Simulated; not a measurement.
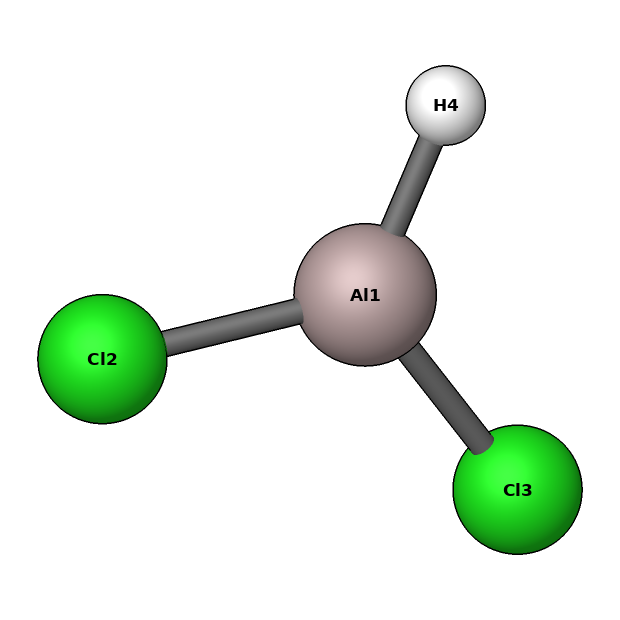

The questions are on Mulliken charges. The geometry was computed by an optimisation with PBE0-D4/def2-TZVP. Level of theory: RKS PBE0-D4/def2-TZVP.

List the Mulliken charges.

```csv
atom,value (e)
Al1,0.53
Cl2,−0.23
Cl3,−0.23
H4,−0.07
```

Mulliken values depend strongly on the basis set and can even reverse the polarity of a bond.

Time and hardware: the PBE0-D4/def2-TZVP vibrational analysis behind this (4 atoms in its input) needed 5.5 s on 4 threads of Arm Neoverse V2. The host was shared with other jobs. The program was a development build.
